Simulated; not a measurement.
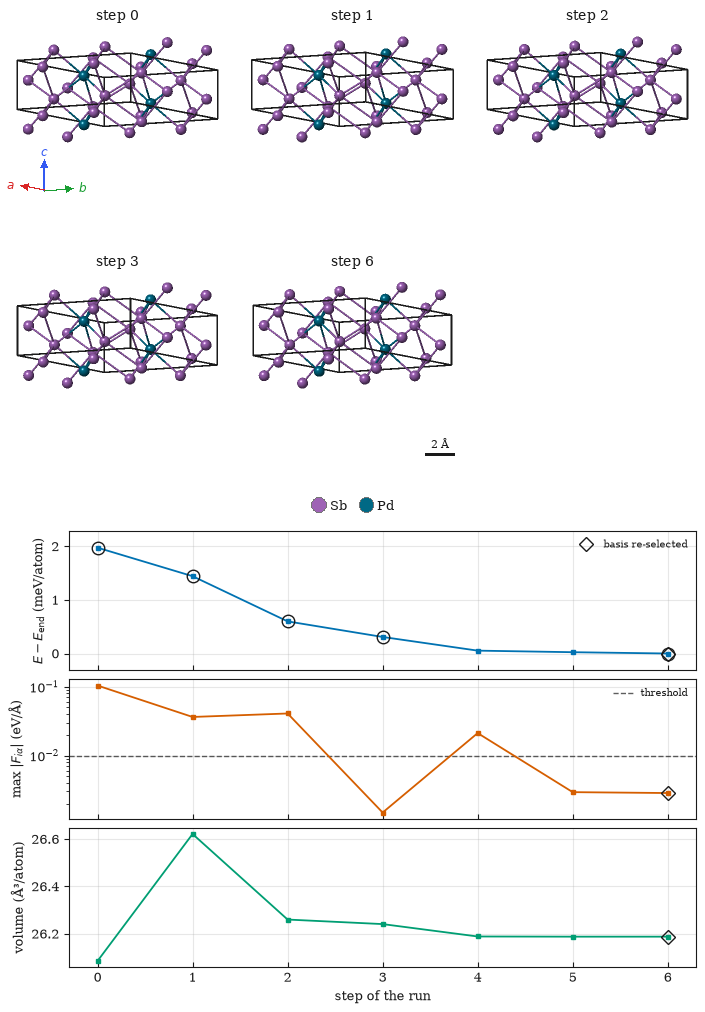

Frames of a relaxation of solid Sb3Pd (built on the Ni3Sn (D0_19)_194 type), marked on the history of the run. A ball-and-stick model of the cell of the calculation, seen from a free direction.

Case: Ni3Sn (D0_19) type (P6_3/mmc, No. 194).

Method: DFT PBE, scalar-relativistic, plane waves, PAW. Set-up: plane-wave cutoff 420 eV; k-point mesh 6 × 6 × 10; occupations gaussian; smearing width 0.1 eV; no spin polarisation; cell and atoms relaxed; force threshold 0.01 eV/Å; at most 80 steps.

**What happens along the run?**

After 5 accepted moves (6 points after the start) the energy has fallen by 2.0 meV per atom. The largest force component goes from 0.1 to 0.0028 eV/Å. Pressure: 0.35 GPa at the start and 0.02 GPa at the end. The SCF was repeated once at an unchanged geometry on a basis and grid sized afresh for the cell, which shifted the energy by less than 0.05 meV per atom at most. The largest moves relative to the cell, 0.029 Å, are those of Sb atoms. Pd stays in place. The drawn cell changes as follows: a = b 8.303 → 8.213 Å (−1.1 %), c 3.496 → 3.586 Å (+2.6 %); the volume changes by +0.4 %. Among the contacts that change: Sb–Sb 3.156 → 3.182 Å, Pd–Sb 2.783 → 2.771 Å. Bond angles that change, for instance: Pd–Sb–Pd 77.8° → 80.6°, Sb–Pd–Sb 77.8° → 80.6°, Sb–Pd–Sb 84.7° → 82.6°. The space group stays P6_3/mmc (No. 194). Energy changes below include the shifts from bases selected anew. From step 0 to 1: Sb atoms move most (0.04 Å), volume +2.1 %, energy −0.5 meV per atom. From step 1 to 2: volume −1.4 %, energy −0.8 meV per atom. From step 2 to 3: energy −0.3 meV per atom. From step 3 to 6: volume −0.2 %, energy −0.3 meV per atom.

The PBE cell relaxation behind this (8 atoms in its input) took 5.3 min (wall time) on one thread of Intel Xeon Platinum 8259CL (Skylake/Cascade Lake), with a peak memory of 0.86 GiB. Command: `dft run input.yaml --threads 1 --pin off --max-ram 2560MiB --backend cpu --events-out ev --progress --plain --runs-dir out`. The host was shared with other jobs. The program was a development build.
